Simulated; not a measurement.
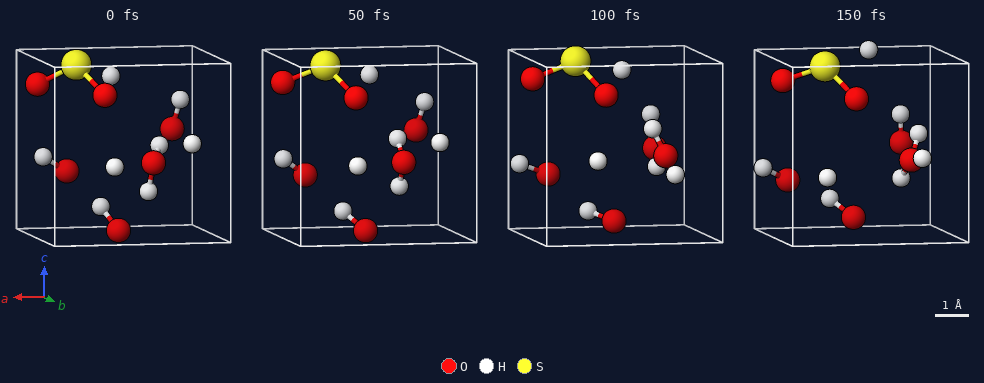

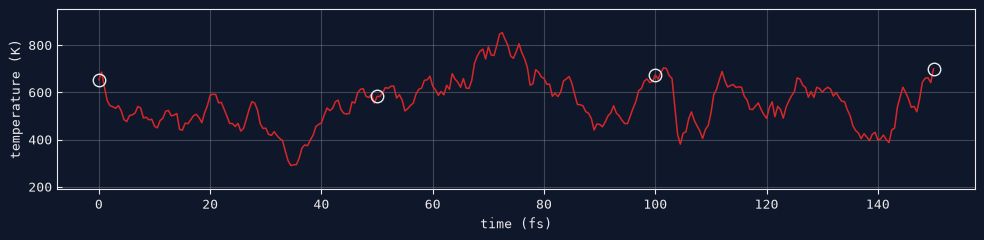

First-principles dynamics of a periodic cell with 4 H2O + 1 SO2 at 1.295 g/cm³, 150 fs long. Frames and the history of the run. Style: ball-and-stick. Shown: the simulation cell, from a free direction.

Level of theory: DFT PBE-D3(BJ), scalar-relativistic, plane waves, PAW. Settings: plane-wave cutoff 420 eV; k-point mesh 1 × 1 × 1; Fermi-Dirac smearing 0.02 eV; Langevin thermostat (NVT); set temperature 700 K; time step 0.5 fs; friction 0.02 per fs.

The input:
```yaml
crystal:
  lattice:
    - [5.58918, 0.0, 0.0]
    - [0.0, 5.58918, 0.0]
    - [0.0, 0.0, 5.58918]
  atoms:
    - { symbol: O, position: [0.72096175, 0.0357893, 0.32017637] }
    - { symbol: H, position: [0.86705481, 0.08607303, 0.40732384] }
    - { symbol: H, position: [0.64157402, -0.07752257, 0.42820004] }
    - { symbol: O, position: [0.14377963, 0.13289283, 0.55330366] }
    - { symbol: H, position: [0.1064031, 0.17033303, 0.71940547] }
    - { symbol: H, position: [0.2116509, -0.02866549, 0.55349635] }
    - { symbol: O, position: [0.36022373, 0.64109682, 0.41748102] }
    - { symbol: H, position: [0.37624889, 0.58307435, 0.25220137] }
    - { symbol: H, position: [0.29602183, 0.49909373, 0.50037225] }
    - { symbol: O, position: [0.48851301, 0.31596875, 1.01100766] }
    - { symbol: H, position: [0.56694247, 0.21343404, 1.13578942] }
    - { symbol: H, position: [0.51139872, 0.22151874, 0.86463561] }
    - { symbol: S, position: [0.79996469, 0.64607518, 0.97456447] }
    - { symbol: O, position: [0.6749477, 0.81799366, 0.81877297] }
    - { symbol: O, position: [0.99083683, 0.5084385, 0.85703343] }
basis:
  ecutwfc: 420.0
kpoints:
  mp_grid: { grid: [1, 1, 1] }
hamiltonian:
  xc: pbe
  dispersion: d3bj
scf:
  occupations: { method: fermi_dirac, width: 0.02 }
  lower_state_search: "off"
md:
  timestep: 0.5
  n_steps: 300
  ensemble: nvt_langevin
  temperature: 700.0
  initial_velocities: maxwell_boltzmann
  seed: 832281
  friction: 0.02
```

Command:
```bash
dft run input.yaml --threads 1 --pin off --max-ram 3072MiB --backend cpu --events-out ev --progress --plain --runs-dir out
```

Describe the run.

Root-mean-square distances from the starting positions over the second half, with the common drift of all atoms taken out: H 0.73 Å, O 0.54 Å, S 0.30 Å. The heavy atoms stay within a fraction of a molecule's size of their starting places; so short a run doesn't tell a liquid from a solid. Over the second half the temperature averages 562 K (spread ±91 K). The potential energy in the second half lies on average 83.4 meV per atom above the first frame.

Limits of the set-up: the periodic images lie only 5.6 Å apart, so the values are limited by the cell's size.

The run took 4.2 min on 1 thread of Arm Neoverse V1, on a shared host, peak memory 0.3 GiB.
